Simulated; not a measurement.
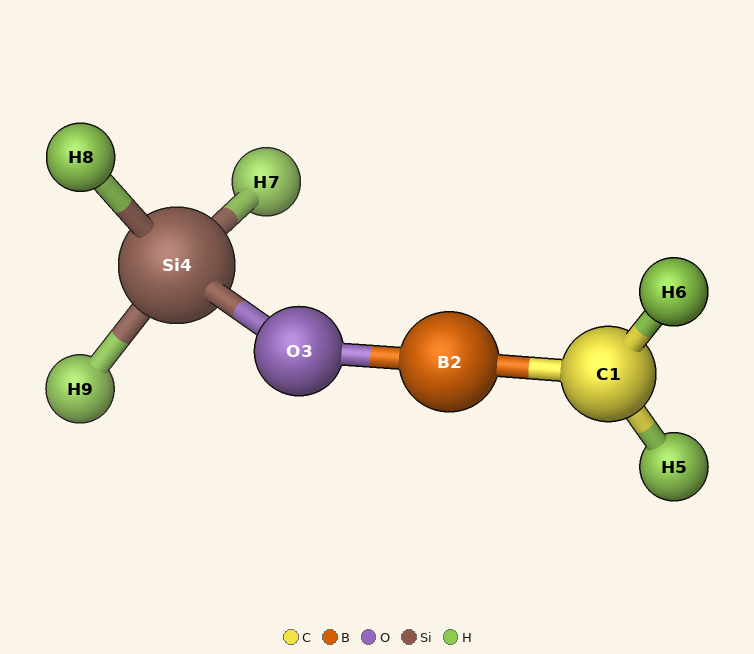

Atoms carry their numbers in the input. The computed structure is the end point of a PBE0-D4/def2-TZVP optimisation. No frequency run is at hand to confirm it as a minimum.

Which atoms are bonded, and how long are the bonds?

| bond | length (Å) |
| --- | --- |
| C1–B2 | 1.385 |
| C1–H5 | 1.083 |
| C1–H6 | 1.083 |
| B2–O3 | 1.305 |
| O3–Si4 | 1.669 |
| Si4–H7 | 1.481 |
| Si4–H8 | 1.479 |
| Si4–H9 | 1.479 |

Timing: the PBE0-D4/def2-TZVP run behind this (9 atoms in its input) needed 28 s of wall time on 2 threads of Arm Neoverse V1. The host was shared with other jobs. The program was a development build.
